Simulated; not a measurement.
# Run report: LuGaP2, molecular dynamics (part 1 of 2)

LuGaP2 (R-3m, 4 atoms in the cell), computed with DFT, PBE, plane waves, PAW, no spin polarisation.

The structure was built on a prototype by a generator; it need not be a known phase. The geometry comes from this level: r2SCAN. It belongs to a series of runs on one base structure; here: nve at 200 K.

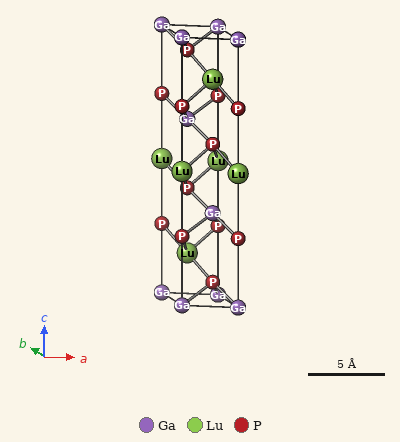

Fig. 1: The starting structure (ball-and-stick view of the cell 3 times as large as that of the calculation, set on its symmetry axes, seen slightly off an axis). An atom can appear more than once, as a periodic image. Near neighbours in the periodic cell (some may lie outside the picture): Ga has 6 P at 2.60 Å; Lu has 6 P at 2.75 Å; P has 3 Ga at 2.60 Å and 3 Lu at 2.75 Å.

**Input**
```yaml
crystal:
  lattice:
    - [1.8955336906, 1.0943868865, 6.1356261585]
    - [-1.8955336906, 1.0943868865, 6.1356261585]
    - [0.0, -2.188773773, 6.1356261585]
  atoms:
    - { symbol: Ga, position: [1.0, 0.0, 0.0] }
    - { symbol: Lu, position: [0.5, 0.5, 0.5] }
    - { symbol: P, position: [0.2573738766, 0.2573738766, 0.2573738766] }
    - { symbol: P, position: [0.7426261234, 0.7426261234, 0.7426261234] }
kpoints:
  mp_grid: { grid: [4, 4, 4] }
hamiltonian:
  xc: pbe
scf:
  occupations: { method: fermi_dirac, width: 0.02 }
md:
  ensemble: nve
  temperature: 200
  timestep: 3.0
  n_steps: 30
  initial_velocities: maxwell_boltzmann
  seed: 7667
```

Machine: 4 threads of AMD EPYC (Zen 5), 32 GiB of memory available, shared host.

Launch command:
```bash
dft run input.yaml --threads 4 --pin off --max-ram 3686MiB --backend cpu --events-out ev --progress --plain --runs-dir out
```

**Log**
```
Warning: md: disabling space-group detection — thermal motion breaks the input geometry's symmetry, so no spatial operation reduces the k-mesh or symmetrises the density; time reversal is kept, so that k and −k are solved as one point where they differ and the mesh holds both, and exact exchange and, on two spinor components, a DFT+U term hold to it where the run has them: on two components no moment then forms, and a state that bears one, which a typed moment (crystal.atoms[].spin; refused beside efield: under a hybrid functional) reaches, can lie lower, under hf by electronvolts; crystal.symmetry.detect: false (a key that needs symmetry detection or time reversal refuses this as the deck is read) with time_reversal: false beside it drops time reversal too
basis.fft_grid_basis auto: the FFT boxes are laid along the combinations [[1, 0, -1], [0, 1, -1], [0, 0, 1]] of the cell's own vectors, 3.791, 3.791 and 6.514 Å long. The dense box has 27×27×45 points. Along the cell's own vectors, as sized, it would have 45×45×45, 2.78 times as many. Of the 12 symmetry operations that the crystal satisfies within crystal.symmetry.tolerance (time reversal apart; of a slab, those that keep its plane) the dense box along the cell's own vectors carries 12, and the one as laid loses 8 of those. basis.fft_grid_basis: typed keeps the cell's own vectors: state it where this run's energies or levels are differenced outside the engine with another run's, or held beside a run that keeps those vectors.
Engine: dft, x86_64-unknown-linux-gnu
Pseudopotentials: kind: paw
Pseudopotential: Ga, paw, valence charge 13, recommended cutoff 420 eV (normal), Ga.paw
Pseudopotential: Lu, paw, valence charge 25, recommended cutoff 420 eV (normal), Lu.paw
Pseudopotential: P, paw, valence charge 5, recommended cutoff 420 eV (normal), P.paw
Functional definition: PBE
  parameter kappa = 0.804
  parameter beta = 0.06672455060314922
  exchange = pbe_x(kappa = kappa, mu = beta*pi^2/3)
  correlation = pbe_c(beta = beta)
Crystal: 4 atoms, lattice volume = 76.368 Å³
Basis set: ecut = 420 eV, 1491 PW (Γ), FFT grids on a1−a3, a2−a3, a3, exchange–correlation on 54×54×90 points (8 copies of the dense FFT grid, shifted against one another)
Bands: 29, of which v1, the nominal top of the filled ones, is band 24 counted from 1 (23 counted from 0)
Symmetry: 1 space group operations
k-points: 36 of 64 (time reversal used)
Non-local potential: Ga, projectors of the file, l = 0: 2, l = 1: 2, l = 2: 3, l = 3: 1
Non-local potential: Lu, projectors of the file, l = 0: 3, l = 1: 2, l = 2: 2, l = 3: 3
Non-local potential: P, projectors of the file, l = 0: 2, l = 1: 2, l = 2: 2
PAW form: soft (Blöchl's): semilocal exchange-correlation on the pseudo side does not see the compensation charge
PAW one-centre angular grid: Ga, 590 points (default); XC on 64 Gauss nodes
PAW one-centre angular grid: Lu, 590 points (default); XC on 64 Gauss nodes
PAW one-centre angular grid: P, 110 points (default); XC on 64 Gauss nodes
Initial density: superposition of atomic densities (neutral atoms: chi_scale 0, normalization atom), corrected by the library's trained network
Initial wavefunctions: pseudopotential atomic-orbital guess
Functional: x = pbe(κ = 0.804, μ = 0.2195149727645171), c = pbe(β = 0.06672455060314922)
SCF iter   1: F=—  HF=-20029.146684 eV  |F-HF|=—  |Δ(HF+E_count)|=         —  Δρ=2.72e-3  dr2=7.52e-3  ethr=1.77e-3  ⟨swp⟩=7.1  Hψ=5203  notcnv=0
preconditioner: auto → Resta (q_TF=auto, 2.525 Å⁻¹)  ε∞=6.1  [insulator: Δε(μ)=0.112 eV  Ē_g=12.721 eV  σ=0.020 eV  W_gap=0.88  n_scr=22 (ndim 8)  ℏωp=28.8 eV  f_vac=0.000  D(μ)=0.48/eV (n_scr^D=2)  ε∞_Penn≈6.1]
SCF iter   2: F=—  HF=-20029.143055 eV  |F-HF|=—  |Δ(HF+E_count)|=   3.63e-3  Δρ=1.45e-3  dr2=1.62e-3  ethr=1.57e-5  ⟨swp⟩=3.0  Hψ=2479  notcnv=0  defer=27
SCF iter   3: F=—  HF=-20029.142989 eV  |F-HF|=—  |Δ(HF+E_count)|=   6.58e-5  Δρ=3.55e-4  dr2=8.58e-5  ethr=3.37e-6  ⟨swp⟩=2.0  Hψ=1577  notcnv=0  defer=27
SCF iter   4: F=—  HF=-20029.143013 eV  |F-HF|=—  |Δ(HF+E_count)|=   2.40e-5  Δρ=2.05e-4  dr2=3.10e-5  ethr=1.79e-7  ⟨swp⟩=3.2  Hψ=2334  notcnv=0  defer=27
SCF iter   5: F=—  HF=-20029.142997 eV  |F-HF|=—  |Δ(HF+E_count)|=   1.58e-5  Δρ=7.66e-5  dr2=4.08e-6  ethr=6.46e-8  ⟨swp⟩=3.0  Hψ=2143  notcnv=0  defer=27
SCF iter   6: F=—  HF=-20029.142996 eV  |F-HF|=—  |Δ(HF+E_count)|=   1.65e-6  Δρ=2.89e-5  dr2=5.22e-7  ethr=8.50e-9  ⟨swp⟩=3.2  Hψ=2538  notcnv=0  defer=27
SCF iter   7: F=—  HF=-20029.142996 eV  |F-HF|=—  |Δ(HF+E_count)|=   3.12e-7  Δρ=9.09e-6  dr2=6.78e-8  ethr=1.09e-9  ⟨swp⟩=2.0  Hψ=1827  notcnv=0  defer=27
SCF iter   8: F=—  HF=-20029.142996 eV  |F-HF|=—  |Δ(HF+E_count)|=   3.94e-9  Δρ=3.62e-6  dr2=6.38e-9  ethr=1.41e-10  ⟨swp⟩=2.1  Hψ=1868  notcnv=0  defer=27
SCF iter   9: F=-20029.142996 eV  HF=-20029.142996 eV  |F-HF|=6.55e-11  |Δ(HF+E_count)|=  5.24e-10  Δρ=1.09e-6  dr2=7.04e-10  ethr=8.33e-12  ⟨swp⟩=5.9  Hψ=5074  notcnv=0
SCF 1 converged in 9 iterations: F = -20029.142996 eV  dr2 = 7.04e-10
  greatest PAW one-centre occupation: 0.998 electrons in one spin orbital (limit 2), on the Lu atom at site 1 (counted from 0), in its partial waves of l = 0
md step     0: t =     0.00 fs  T =   200.0 K  F+E_penalty+E_count = -20029.14299591 eV  E_kin = 0.077556 eV  conserved = -20029.06543991 eV  (9 SCF iters)
Initial density: handed on by an earlier stage of this run
Initial wavefunctions: those handed on with the density
iter 1 solved again at ethr=1.96e-6 eV; its pass at ethr=3.10e-3 eV (dr2=9.43e-4 eV) is discarded
SCF iter   1: F=—  HF=-20029.142704 eV  |F-HF|=—  |Δ(HF+E_count)|=         —  Δρ=9.84e-4  dr2=9.76e-4  ethr=1.96e-6  ⟨swp⟩=2.8  Hψ=6794  notcnv=0
preconditioner: auto → Resta (q_TF=auto, 2.525 Å⁻¹)  ε∞=6.1  [insulator: Δε(μ)=0.098 eV  Ē_g=12.731 eV  σ=0.020 eV  W_gap=0.84  n_scr=22 (ndim 8)  ℏωp=28.8 eV  f_vac=0.000  D(μ)=0.49/eV (n_scr^D=2)  ε∞_Penn≈6.1]
SCF iter   2: F=—  HF=-20029.142503 eV  |F-HF|=—  |Δ(HF+E_count)|=   2.01e-4  Δρ=5.66e-4  dr2=3.18e-4  ethr=1.96e-6  ⟨swp⟩=1.2  Hψ=1054  notcnv=0
SCF iter   3: F=—  HF=-20029.142446 eV  |F-HF|=—  |Δ(HF+E_count)|=   5.69e-5  Δρ=1.29e-4  dr2=9.57e-6  ethr=6.62e-7  ⟨swp⟩=2.0  Hψ=1816  notcnv=0
SCF iter   4: F=—  HF=-20029.142441 eV  |F-HF|=—  |Δ(HF+E_count)|=   4.84e-6  Δρ=6.42e-5  dr2=3.28e-6  ethr=1.99e-8  ⟨swp⟩=2.9  Hψ=2211  notcnv=0
SCF iter   5: F=—  HF=-20029.142442 eV  |F-HF|=—  |Δ(HF+E_count)|=   7.08e-7  Δρ=2.26e-5  dr2=4.28e-7  ethr=6.84e-9  ⟨swp⟩=2.0  Hψ=1860  notcnv=0
SCF iter   6: F=—  HF=-20029.142442 eV  |F-HF|=—  |Δ(HF+E_count)|=   8.75e-8  Δρ=1.06e-5  dr2=6.56e-8  ethr=8.92e-10  ⟨swp⟩=3.8  Hψ=2616  notcnv=0
SCF iter   7: F=—  HF=-20029.142442 eV  |F-HF|=—  |Δ(HF+E_count)|=   5.83e-8  Δρ=3.92e-6  dr2=9.34e-9  ethr=1.37e-10  ⟨swp⟩=3.0  Hψ=2235  notcnv=0
SCF iter   8: F=-20029.142442 eV  HF=-20029.142442 eV  |F-HF|=1.13e-9  |Δ(HF+E_count)|=   3.18e-9  Δρ=2.03e-6  dr2=3.24e-9  ethr=8.33e-12  ⟨swp⟩=6.1  Hψ=5386  notcnv=0
SCF 2 converged in 8 iterations: F = -20029.142442 eV  dr2 = 3.24e-9
md step     1: t =     3.00 fs  T =   198.6 K  F+E_penalty+E_count = -20029.14244196 eV  E_kin = 0.077005 eV  conserved = -20029.06543660 eV  (8 SCF iters)
[... from here on the SCF iterations and repeated set-up lines of each step are left out, up to the last step ...]
SCF 3 converged in 8 iterations: F = -20029.140545 eV  dr2 = 3.20e-9
md step     2: t =     6.00 fs  T =   193.7 K  F+E_penalty+E_count = -20029.14054536 eV  E_kin = 0.075116 eV  conserved = -20029.06542918 eV  (8 SCF iters)
SCF 4 converged in 8 iterations: F = -20029.137402 eV  dr2 = 5.50e-10
md step     3: t =     9.00 fs  T =   185.6 K  F+E_penalty+E_count = -20029.13740187 eV  E_kin = 0.071983 eV  conserved = -20029.06541858 eV  (8 SCF iters)
SCF 5 converged in 8 iterations: F = -20029.133163 eV  dr2 = 9.16e-10
md step     4: t =    12.00 fs  T =   174.7 K  F+E_penalty+E_count = -20029.13316349 eV  E_kin = 0.067758 eV  conserved = -20029.06540519 eV  (8 SCF iters)
SCF 6 converged in 3 iterations: F = -20029.128032 eV  dr2 = 4.31e-10
md step     5: t =    15.00 fs  T =   161.5 K  F+E_penalty+E_count = -20029.12803183 eV  E_kin = 0.062642 eV  conserved = -20029.06538946 eV  (3 SCF iters)
SCF 7 converged in 3 iterations: F = -20029.122245 eV  dr2 = 1.59e-9
md step     6: t =    18.00 fs  T =   146.7 K  F+E_penalty+E_count = -20029.12224504 eV  E_kin = 0.056872 eV  conserved = -20029.06537261 eV  (3 SCF iters)
SCF 8 converged in 3 iterations: F = -20029.116060 eV  dr2 = 2.98e-9
md step     7: t =    21.00 fs  T =   130.8 K  F+E_penalty+E_count = -20029.11605960 eV  E_kin = 0.050704 eV  conserved = -20029.06535597 eV  (3 SCF iters)
SCF 9 converged in 3 iterations: F = -20029.109735 eV  dr2 = 2.83e-9
md step     8: t =    24.00 fs  T =   114.5 K  F+E_penalty+E_count = -20029.10973510 eV  E_kin = 0.044395 eV  conserved = -20029.06534005 eV  (3 SCF iters)
SCF 10 converged in 4 iterations: F = -20029.103528 eV  dr2 = 1.08e-9
md step     9: t =    27.00 fs  T =    98.5 K  F+E_penalty+E_count = -20029.10352755 eV  E_kin = 0.038203 eV  conserved = -20029.06532460 eV  (4 SCF iters)
SCF 11 converged in 9 iterations: F = -20029.097686 eV  dr2 = 9.88e-10
md step    10: t =    30.00 fs  T =    83.5 K  F+E_penalty+E_count = -20029.09768606 eV  E_kin = 0.032376 eV  conserved = -20029.06530990 eV  (9 SCF iters)
SCF 12 converged in 3 iterations: F = -20029.092445 eV  dr2 = 1.28e-9
md step    11: t =    33.00 fs  T =    70.0 K  F+E_penalty+E_count = -20029.09244547 eV  E_kin = 0.027149 eV  conserved = -20029.06529674 eV  (3 SCF iters)
SCF 13 converged in 3 iterations: F = -20029.088014 eV  dr2 = 1.54e-9
md step    12: t =    36.00 fs  T =    58.6 K  F+E_penalty+E_count = -20029.08801449 eV  E_kin = 0.022728 eV  conserved = -20029.06528610 eV  (3 SCF iters)
SCF 14 converged in 3 iterations: F = -20029.084563 eV  dr2 = 7.87e-10
md step    13: t =    39.00 fs  T =    49.7 K  F+E_penalty+E_count = -20029.08456260 eV  E_kin = 0.019284 eV  conserved = -20029.06527865 eV  (3 SCF iters)
SCF 15 converged in 3 iterations: F = -20029.082209 eV  dr2 = 6.35e-10
md step    14: t =    42.00 fs  T =    43.7 K  F+E_penalty+E_count = -20029.08220856 eV  E_kin = 0.016934 eV  conserved = -20029.06527486 eV  (3 SCF iters)
SCF 16 converged in 2 iterations: F = -20029.081013 eV  dr2 = 1.96e-9
md step    15: t =    45.00 fs  T =    40.6 K  F+E_penalty+E_count = -20029.08101261 eV  E_kin = 0.015738 eV  conserved = -20029.06527499 eV  (2 SCF iters)
SCF 17 converged in 3 iterations: F = -20029.080973 eV  dr2 = 6.43e-10
md step    16: t =    48.00 fs  T =    40.5 K  F+E_penalty+E_count = -20029.08097287 eV  E_kin = 0.015694 eV  conserved = -20029.06527895 eV  (3 SCF iters)
SCF 18 converged in 3 iterations: F = -20029.082027 eV  dr2 = 4.00e-10
md step    17: t =    51.00 fs  T =    43.2 K  F+E_penalty+E_count = -20029.08202661 eV  E_kin = 0.016740 eV  conserved = -20029.06528639 eV  (3 SCF iters)
SCF 19 converged in 3 iterations: F = -20029.084056 eV  dr2 = 4.91e-10
md step    18: t =    54.00 fs  T =    48.4 K  F+E_penalty+E_count = -20029.08405602 eV  E_kin = 0.018759 eV  conserved = -20029.06529668 eV  (3 SCF iters)
SCF 20 converged in 2 iterations: F = -20029.086898 eV  dr2 = 2.73e-9
md step    19: t =    57.00 fs  T =    55.7 K  F+E_penalty+E_count = -20029.08689815 eV  E_kin = 0.021589 eV  conserved = -20029.06530902 eV  (2 SCF iters)
SCF 21 converged in 9 iterations: F = -20029.090358 eV  dr2 = 5.93e-10
md step    20: t =    60.00 fs  T =    64.6 K  F+E_penalty+E_count = -20029.09035786 eV  E_kin = 0.025035 eV  conserved = -20029.06532238 eV  (9 SCF iters)
SCF 22 converged in 3 iterations: F = -20029.094222 eV  dr2 = 1.44e-9
md step    21: t =    63.00 fs  T =    74.5 K  F+E_penalty+E_count = -20029.09422247 eV  E_kin = 0.028887 eV  conserved = -20029.06533583 eV  (3 SCF iters)
SCF 23 converged in 3 iterations: F = -20029.098277 eV  dr2 = 1.42e-9
md step    22: t =    66.00 fs  T =    84.9 K  F+E_penalty+E_count = -20029.09827668 eV  E_kin = 0.032928 eV  conserved = -20029.06534854 eV  (3 SCF iters)
SCF 24 converged in 3 iterations: F = -20029.102316 eV  dr2 = 1.86e-9
md step    23: t =    69.00 fs  T =    95.3 K  F+E_penalty+E_count = -20029.10231620 eV  E_kin = 0.036956 eV  conserved = -20029.06535984 eV  (3 SCF iters)
SCF 25 converged in 3 iterations: F = -20029.106159 eV  dr2 = 1.52e-9
md step    24: t =    72.00 fs  T =   105.2 K  F+E_penalty+E_count = -20029.10615854 eV  E_kin = 0.040789 eV  conserved = -20029.06536926 eV  (3 SCF iters)
SCF 26 converged in 3 iterations: F = -20029.109650 eV  dr2 = 2.07e-9
md step    25: t =    75.00 fs  T =   114.2 K  F+E_penalty+E_count = -20029.10964960 eV  E_kin = 0.044273 eV  conserved = -20029.06537677 eV  (3 SCF iters)
SCF 27 converged in 3 iterations: F = -20029.112665 eV  dr2 = 1.63e-9
md step    26: t =    78.00 fs  T =   121.9 K  F+E_penalty+E_count = -20029.11266510 eV  E_kin = 0.047282 eV  conserved = -20029.06538269 eV  (3 SCF iters)
SCF 28 converged in 3 iterations: F = -20029.115107 eV  dr2 = 1.65e-9
md step    27: t =    81.00 fs  T =   128.2 K  F+E_penalty+E_count = -20029.11510748 eV  E_kin = 0.049720 eV  conserved = -20029.06538740 eV  (3 SCF iters)
SCF 29 converged in 3 iterations: F = -20029.116901 eV  dr2 = 3.01e-9
md step    28: t =    84.00 fs  T =   132.8 K  F+E_penalty+E_count = -20029.11690075 eV  E_kin = 0.051510 eV  conserved = -20029.06539109 eV  (3 SCF iters)
SCF 30 converged in 3 iterations: F = -20029.117987 eV  dr2 = 3.49e-9
md step    29: t =    87.00 fs  T =   135.6 K  F+E_penalty+E_count = -20029.11798719 eV  E_kin = 0.052594 eV  conserved = -20029.06539357 eV  (3 SCF iters)
iter 1 solved again at ethr=1.47e-6 eV; its pass at ethr=3.10e-3 eV (dr2=7.06e-4 eV) is discarded
SCF iter   1: F=—  HF=-20029.118529 eV  |F-HF|=—  |Δ(HF+E_count)|=         —  Δρ=8.09e-4  dr2=7.52e-4  ethr=1.47e-6  ⟨swp⟩=3.0  Hψ=6727  notcnv=0
preconditioner: auto → Resta (q_TF=auto, 2.525 Å⁻¹)  ε∞=6.1  [insulator: Δε(μ)=0.048 eV  Ē_g=12.736 eV  σ=0.020 eV  W_gap=0.50  n_scr=22 (ndim 8)  ℏωp=28.8 eV  f_vac=0.000  D(μ)=1.01/eV (n_scr^D=2)  ε∞_Penn≈6.1]
SCF iter   2: F=—  HF=-20029.118377 eV  |F-HF|=—  |Δ(HF+E_count)|=   1.53e-4  Δρ=4.71e-4  dr2=2.43e-4  ethr=1.47e-6  ⟨swp⟩=1.4  Hψ=1064  notcnv=0
preconditioner: auto → Kerker (q_TF=auto, 2.525 Å⁻¹)  [metal: Δε(μ)=0.047 eV  Ē_g=12.736 eV  σ=0.020 eV  W_gap=0.50  n_scr=22 (ndim 8)  ℏωp=28.8 eV  f_vac=0.000  D(μ)=1.02/eV (n_scr^D=2)]
SCF iter   3: F=—  HF=-20029.118335 eV  |F-HF|=—  |Δ(HF+E_count)|=   4.21e-5  Δρ=1.29e-4  dr2=1.23e-5  ethr=5.06e-7  ⟨swp⟩=2.1  Hψ=1866  notcnv=0
SCF iter   4: F=—  HF=-20029.118333 eV  |F-HF|=—  |Δ(HF+E_count)|=   2.02e-6  Δρ=8.15e-5  dr2=5.72e-6  ethr=2.56e-8  ⟨swp⟩=2.9  Hψ=2081  notcnv=0
SCF iter   5: F=—  HF=-20029.118329 eV  |F-HF|=—  |Δ(HF+E_count)|=   3.74e-6  Δρ=3.48e-5  dr2=1.02e-6  ethr=1.19e-8  ⟨swp⟩=2.1  Hψ=1854  notcnv=0
SCF iter   6: F=—  HF=-20029.118329 eV  |F-HF|=—  |Δ(HF+E_count)|=   8.66e-8  Δρ=1.09e-5  dr2=6.93e-8  ethr=2.12e-9  ⟨swp⟩=2.0  Hψ=1876  notcnv=0
SCF iter   7: F=—  HF=-20029.118329 eV  |F-HF|=—  |Δ(HF+E_count)|=   5.31e-8  Δρ=4.44e-6  dr2=1.54e-8  ethr=1.44e-10  ⟨swp⟩=3.0  Hψ=2469  notcnv=0
SCF iter   8: F=—  HF=-20029.118329 eV  |F-HF|=—  |Δ(HF+E_count)|=   7.80e-9  Δρ=2.58e-6  dr2=6.30e-9  ethr=8.33e-12  ⟨swp⟩=6.5  Hψ=5568  notcnv=0
SCF iter   9: F=-20029.118329 eV  HF=-20029.118329 eV  |F-HF|=3.27e-10  |Δ(HF+E_count)|=  4.98e-10  Δρ=7.97e-7  dr2=7.38e-10  ethr=8.33e-12  ⟨swp⟩=6.1  Hψ=5428  notcnv=0
SCF 31 converged in 9 iterations: F = -20029.118329 eV  dr2 = 7.38e-10
md step    30: t =    90.00 fs  T =   136.5 K  F+E_penalty+E_count = -20029.11832880 eV  E_kin = 0.052934 eV  conserved = -20029.06539470 eV  (9 SCF iters)
```

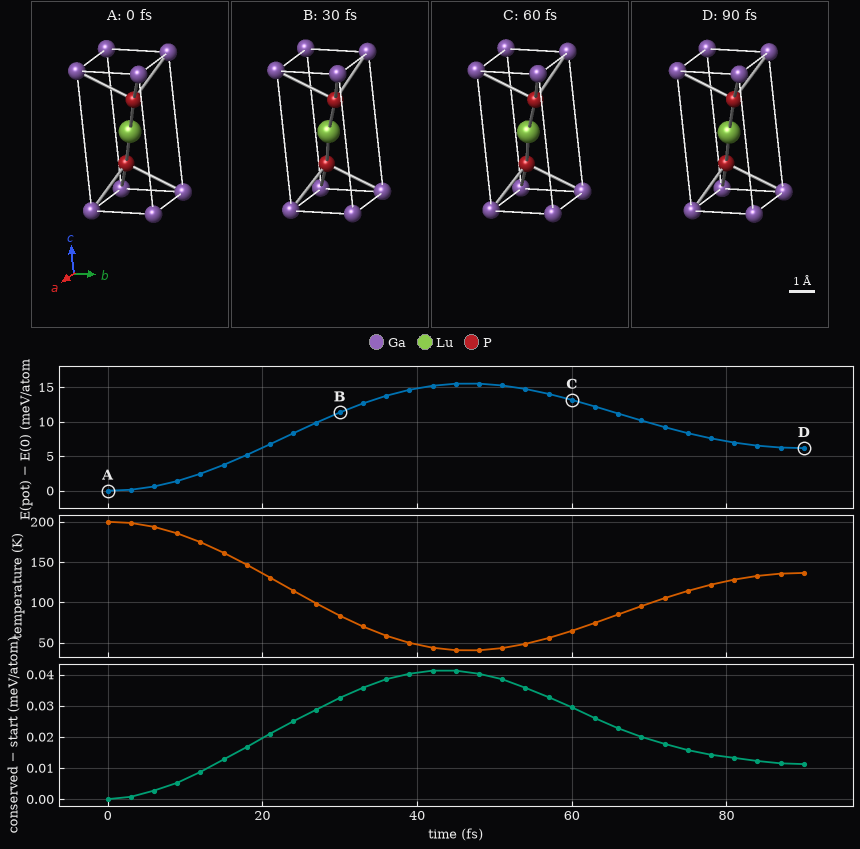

Fig. 2: Frames of the molecular dynamics (ball-and-stick, reduced simulation cell, seen slightly off an axis) above the curves, on which the letters mark them. The trajectory kept here has 31 frames over 90 fs. The temperature starts at 200 K, ranges from 40 to 200 K and averages 89 K over the second half. The potential energy ends 6.2 meV/atom above its first value. The conserved quantity stays within 0.041 meV/atom. With the common drift removed, the root-mean-square displacement is 0.08 Å.

```
SCF converged after 9 iterations
Free energy (F): -20029.118329 eV
Harris-Foulkes:  -20029.118329 eV  (|F-HF|=3.27e-10)
Internal energy: -20029.116939 eV  (E = F + TS)
E sigma→0 (E₀):  -20029.117634 eV
Entropy (-TS):   -0.001389 eV (-0.347 meV/atom)
Fermi energy:    11.301093 eV
--- Per-component energies (eV) ---
  E_band       = -22.040356
  E_kinetic    = 677.058946
  E_local      = -9402.193735  (includes V_loc(G=0)·N_el)
  E_nonlocal   = 1071.093374
  E_hartree    = 4075.144989
  E_xc         = -411.259181
  E_vxc        = -439.323292  (∫ρ·V_xc dr)
  E_paw        = -10504.803151  (= ΣΔE_a)
  E_vpaw       = -78.965634  (= ΣTr[D̂ρ^β])
  E_aug_tail   = -0.000078  (compensation charges beyond the density's cutoff)
  E_ewald      = -5534.158103
  E_smearing   = -0.001389  (= −TS)
  E_closure    = 0.000000  (closes the sum)
  Σ components = -20029.118329   (vs F -20029.118329, Δ=0.00e0)
--- Forces (eV/Å), atoms counted from 1 ---
  atom   1  Ga    -0.14774328     0.17436944     0.07014176
  atom   2  Lu     0.01245460    -0.18133896     0.01304513
  atom   3  P      0.09276431     0.02388473    -0.16725452
  atom   4  P      0.04253063    -0.01691877     0.08409207
  max |Σ_I F_I| component: 2.44e-5 eV/Å
--- MD trajectory: 30 steps, t = 0.0 → 90.0 fs ---
  final state: T = 136.5 K   F+E_penalty+E_count = -20029.11832880 eV   E_kin = 0.052934 eV
  conserved energy: peak-to-peak 1.651e-4 eV (4.126e-5 eV/atom) over 90.0 fs
```

**File md.tsv**
```
# step	time_fs	lagrangian_ev	e_kin_ev	conserved_ev	temperature_k	n_scf	instantaneous_pressure_gpa	pulay_correction_pressure_gpa	volume_ang3	basis_selection	selection_volumetric_strain	selection_max_deviatoric_strain	pulay_correction_read	pulay_correction_kernel_widenings	a_ang	b_ang	c_ang	alpha_deg	beta_deg	gamma_deg	quantum_kinetic_energy_ev	gyration_radius_ang	target_temperature_k	e_deformation_potential
0	0.000000	-2.0029142996e4	7.7555999359e-2	-2.0029065440e4	200.0000	9	nan	nan	nan	nan	nan	nan	nan	nan	nan	nan	nan	nan	nan	nan	nan	nan	nan	0.0000000000e0
1	3.000000	-2.0029142442e4	7.7005357041e-2	-2.0029065437e4	198.5800	8	nan	nan	nan	nan	nan	nan	nan	nan	nan	nan	nan	nan	nan	nan	nan	nan	nan	0.0000000000e0
2	6.000000	-2.0029140545e4	7.5116182893e-2	-2.0029065429e4	193.7082	8	nan	nan	nan	nan	nan	nan	nan	nan	nan	nan	nan	nan	nan	nan	nan	nan	nan	0.0000000000e0
3	9.000000	-2.0029137402e4	7.1983290931e-2	-2.0029065419e4	185.6292	8	nan	nan	nan	nan	nan	nan	nan	nan	nan	nan	nan	nan	nan	nan	nan	nan	nan	0.0000000000e0
4	12.000000	-2.0029133163e4	6.7758301378e-2	-2.0029065405e4	174.7339	8	nan	nan	nan	nan	nan	nan	nan	nan	nan	nan	nan	nan	nan	nan	nan	nan	nan	0.0000000000e0
5	15.000000	-2.0029128032e4	6.2642375613e-2	-2.0029065389e4	161.5410	3	nan	nan	nan	nan	nan	nan	nan	nan	nan	nan	nan	nan	nan	nan	nan	nan	nan	0.0000000000e0
6	18.000000	-2.0029122245e4	5.6872433257e-2	-2.0029065373e4	146.6616	3	nan	nan	nan	nan	nan	nan	nan	nan	nan	nan	nan	nan	nan	nan	nan	nan	nan	0.0000000000e0
7	21.000000	-2.0029116060e4	5.0703624597e-2	-2.0029065356e4	130.7536	3	nan	nan	nan	nan	nan	nan	nan	nan	nan	nan	nan	nan	nan	nan	nan	nan	nan	0.0000000000e0
```

The PBE dynamics run behind this (4 atoms in its input) took 15 s on 4 threads of AMD EPYC 9R45 (Zen 5). The machine was shared with other jobs. The program was a development build.
